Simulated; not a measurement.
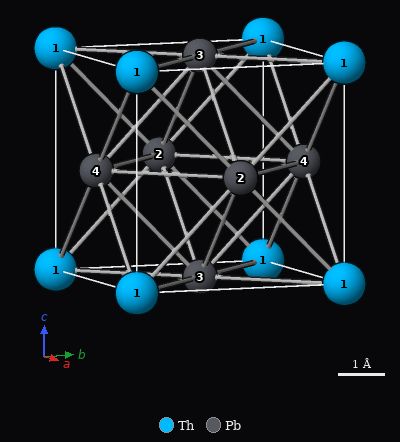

The input geometry (ball-and-stick view of the cell of the calculation, seen slightly off an axis; atoms are numbered from 1 in the order of the input). Near neighbours in the crystal (not all of them lie inside the picture): Th has 12 Pb at 3.43 Å; Pb has 8 Pb at 3.43 Å and 4 Th at 3.43 Å.

**Run report: ThPb$_{3}$, single-point calculation**

The run: single-point calculation of ThPb$_{3}$ (4 atoms in the cell). Method and program: DFT PBE, scalar-relativistic, plane waves, PAW, no spin polarisation.

Figures and captions count atoms from 1; the log counts them from 0 in places.

Input file:
```yaml
crystal:
  lattice:
    - [4.8549982128, 0.0, 0.0]
    - [0.0, 4.8549982128, 0.0]
    - [0.0, 0.0, 4.8549982128]
  atoms:
    - { symbol: Th, position: [0.0, 0.0, 0.0] }
    - { symbol: Pb, position: [0.0, 0.5, 0.5] }
    - { symbol: Pb, position: [0.5, 0.5, 0.0] }
    - { symbol: Pb, position: [0.5, 0.0, 0.5] }
basis:
  ecutwfc: 420
  ecutrho_ratio: 4
kpoints:
  mp_grid: { grid: [8, 8, 8] }
hamiltonian:
  xc: pbe
scf:
  occupations: { method: gaussian, width: 0.05 }
output:
  forces: true
  stress: true
  eigenvalues: true
```

Machine: 8 threads of Intel Xeon (Sapphire Rapids), 32 GiB of memory available, shared host.

Launch command:
```bash
dft run input.yaml --threads 8 --pin off --max-ram 15360MiB --backend cpu --events-out ev --progress --plain --runs-dir out
```

Output:
```
Engine: dft, x86_64-unknown-linux-gnu
Pseudopotentials: kind: paw
Pseudopotential: Th, paw, valence charge 12, recommended cutoff 420 eV (normal), Th.paw
Pseudopotential: Pb, paw, valence charge 14, recommended cutoff 420 eV (normal), Pb.paw
Functional definition: PBE
  parameter kappa = 0.804
  parameter beta = 0.06672455060314922
  exchange = pbe_x(kappa = kappa, mu = beta*pi^2/3)
  correlation = pbe_c(beta = beta)
Crystal: 4 atoms, lattice volume = 114.437 Å³
Basis set: ecut = 420 eV, 2205 PW (Γ), exchange–correlation on 72×72×72 points (8 copies of the dense FFT grid, shifted against one another)
Bands: 33, of which v1, the nominal top of the filled ones, is band 27 counted from 1 (26 counted from 0)
Symmetry: 48 space group operations
Space group: Pm-3m (ITA 221), of the structure as read, at distance tolerance 4.9e-5 Å
k-points: 35 of 512
Non-local potential: Th, projectors of the file, l = 0: 3, l = 1: 2, l = 2: 2, l = 3: 3
Non-local potential: Pb, projectors of the file, l = 0: 2, l = 1: 2, l = 2: 2, l = 3: 2
PAW form: soft (Blöchl's): semilocal exchange-correlation on the pseudo side does not see the compensation charge
PAW one-centre angular grid: Th, 590 points (default); XC on 64 Gauss nodes
PAW one-centre angular grid: Pb, 590 points (default); XC on 64 Gauss nodes
Initial density: superposition of atomic densities (neutral atoms: chi_scale 0, normalization atom), corrected by the library's trained network
Initial wavefunctions: pseudopotential atomic-orbital guess
Functional: x = pbe(κ = 0.804, μ = 0.2195149727645171), c = pbe(β = 0.06672455060314922)
SCF iter   1: F=—  HF=-48953.783851 eV  |F-HF|=—  |Δ(HF+E_count)|=         —  Δρ=4.32e-3  dr2=6.18e-2  ethr=1.77e-3  ⟨swp⟩=6.0  Hψ=4861  notcnv=0
preconditioner: auto → Kerker (q_TF=auto, 2.407 Å⁻¹)  [metal: Δε(μ)=0.044 eV  Ē_g=14.587 eV  σ=0.050 eV  W_gap=0.45  n_scr=26 (ndim 8)  ℏωp=25.0 eV  f_vac=0.000  D(μ)=3.47/eV (n_scr^D=26)]
SCF iter   2: F=—  HF=-48953.777815 eV  |F-HF|=—  |Δ(HF+E_count)|=   6.04e-3  Δρ=1.86e-3  dr2=1.03e-2  ethr=1.14e-4  ⟨swp⟩=2.5  Hψ=1812  notcnv=0  defer=35
SCF iter   3: F=—  HF=-48953.776645 eV  |F-HF|=—  |Δ(HF+E_count)|=   1.17e-3  Δρ=5.70e-4  dr2=7.41e-4  ethr=1.90e-5  ⟨swp⟩=2.2  Hψ=1490  notcnv=0  defer=35
SCF iter   4: F=—  HF=-48953.776569 eV  |F-HF|=—  |Δ(HF+E_count)|=   7.59e-5  Δρ=1.27e-4  dr2=4.26e-5  ethr=1.37e-6  ⟨swp⟩=2.1  Hψ=1914  notcnv=0  defer=35
SCF iter   5: F=—  HF=-48953.776588 eV  |F-HF|=—  |Δ(HF+E_count)|=   1.91e-5  Δρ=5.69e-5  dr2=7.90e-6  ethr=7.89e-8  ⟨swp⟩=2.1  Hψ=1565  notcnv=0  defer=35
SCF iter   6: F=—  HF=-48953.776587 eV  |F-HF|=—  |Δ(HF+E_count)|=   8.79e-7  Δρ=1.28e-5  dr2=2.87e-7  ethr=1.46e-8  ⟨swp⟩=2.0  Hψ=1401  notcnv=0  defer=35
SCF iter   7: F=-48953.776587 eV  HF=-48953.776587 eV  |F-HF|=4.27e-9  |Δ(HF+E_count)|=   2.89e-8  Δρ=3.82e-6  dr2=2.29e-8  ethr=1.85e-10  ⟨swp⟩=10.6  Hψ=5541  notcnv=0
SCF 1 converged in 7 iterations: F = -48953.776587 eV  dr2 = 2.29e-8
  greatest PAW one-centre occupation: 0.978 electrons in one spin orbital (limit 2), on the Pb atom at site 3 (counted from 0), in its partial waves of l = 2
SCF converged after 7 iterations
Free energy (F): -48953.776587 eV
Harris-Foulkes:  -48953.776587 eV  (|F-HF|=4.27e-9)
Internal energy: -48953.772048 eV  (E = F + TS)
E sigma→0 (E₀):  -48953.774318 eV
Entropy (-TS):   -0.004539 eV (-1.135 meV/atom)
Fermi energy:    13.485867 eV
--- Per-component energies (eV) ---
  E_band       = -36.297934
  E_kinetic    = 1098.918159
  E_local      = -3237.660860  (includes V_loc(G=0)·N_el)
  E_nonlocal   = 1209.939092
  E_hartree    = 1265.473458
  E_xc         = -1050.322055
  E_vxc        = -574.761084  (∫ρ·V_xc dr)
  E_paw        = -43273.458315  (= ΣΔE_a)
  E_vpaw       = -1063.679403  (= ΣTr[D̂ρ^β])
  E_aug_tail   = 0.000146  (compensation charges beyond the density's cutoff)
  E_ewald      = -4966.661673
  E_smearing   = -0.004539  (= −TS)
  E_closure    = 0.000000  (closes the sum)
  Σ components = -48953.776587   (vs F -48953.776587, Δ=0.00e0)
--- Forces (eV/Å), atoms counted from 1 ---
  atom   1  Th    -0.00000000     0.00000000     0.00000000
  atom   2  Pb     0.00000000     0.00000000     0.00000000
  atom   3  Pb     0.00000000     0.00000000    -0.00000000
  atom   4  Pb     0.00000000    -0.00000000     0.00000000
  max |Σ_I F_I| component: 1.24e-28 eV/Å
--- Stress (GPa, compression-positive) ---
        2.648804      -0.000000       0.000000
       -0.000000       2.648804       0.000000
       -0.000000       0.000000       2.648804
  P = ⅓ Tr σ = 2.6488 GPa (26.488 kbar)
--- Band table (eV; the first three rows and the last of 35) ---
  k-point 0: bands = ["-26.6255", "-4.5858", "-4.5858", "-4.5858", "-3.5922", "-3.5922", "-3.5922", "-3.5863", "-3.4061", "-3.4061", "-3.3153", "-3.3153", "-3.3153", "-3.2603", "-3.2603", "-3.0916", "-3.0916", "-3.0916", "-3.0908", "2.0219", "6.5874", "6.5874", "10.9380", "10.9380", "10.9380", "13.7208", "13.7208", "13.7208", "14.7854", "14.7854", "14.8774", "14.8774", "14.8774"]
  k-point 1: bands = ["-26.6253", "-4.6250", "-4.6047", "-4.6047", "-3.5889", "-3.5695", "-3.5695", "-3.5653", "-3.3967", "-3.3947", "-3.3186", "-3.2955", "-3.2955", "-3.2666", "-3.2601", "-3.1107", "-3.1107", "-3.1000", "-3.0916", "2.1520", "6.3057", "6.6283", "10.9315", "10.9315", "11.1007", "13.0846", "13.4915", "13.4915", "14.8570", "14.8829", "15.0440", "15.0440", "15.0788"]
  k-point 2: bands = ["-26.6247", "-4.7132", "-4.6473", "-4.6473", "-3.5805", "-3.5141", "-3.5100", "-3.5100", "-3.3749", "-3.3632", "-3.3271", "-3.2868", "-3.2598", "-3.2479", "-3.2479", "-3.1643", "-3.1643", "-3.1258", "-3.0916", "2.5255", "5.6140", "6.7351", "10.8854", "10.8854", "11.5657", "12.1860", "13.2387", "13.2387", "14.8799", "14.8974", "15.0671", "15.1892", "15.1892"]
  k-point 34: bands = ["-26.6218", "-4.6625", "-4.6625", "-4.6625", "-3.4896", "-3.4896", "-3.4896", "-3.4692", "-3.4265", "-3.4265", "-3.4265", "-3.3046", "-3.3046", "-3.3046", "-3.2695", "-3.2695", "-3.1073", "-3.1073", "-3.1073", "4.9953", "4.9953", "4.9953", "8.8988", "10.8056", "10.8056", "10.8056", "14.8314", "14.8314", "14.8314", "14.9734", "15.0604", "15.0604", "15.0604"]
```

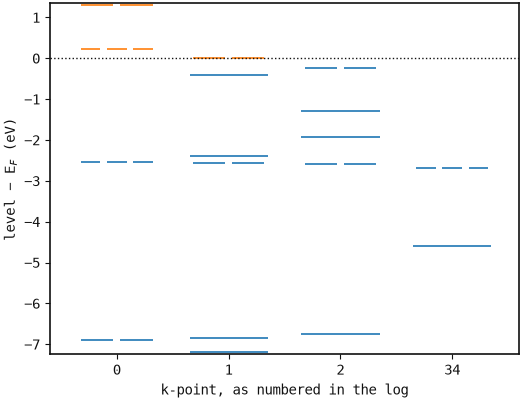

Kohn–Sham levels near the Fermi level (dotted) at the few k-points that the log prints; levels within 0.02 eV of each other stand side by side. The system is metallic on the full mesh.

Summary:

```tsv
quantity	value
outcome	converged
space group (tolerance 0.01 Å)	Pm-3m (221)
electrons treated	54
free energy	−48953.7766 eV
Fermi energy	13.486 eV
gap on the k-point mesh	none (metallic)
pressure	2.65 GPa
largest force (length of the vector)	under 0.001 eV/Å
wall time	1.1 s (CPU time 7 s)
peak memory	0.65 GiB
```

Spin–orbit coupling is left out, which matters for Pb and Th.
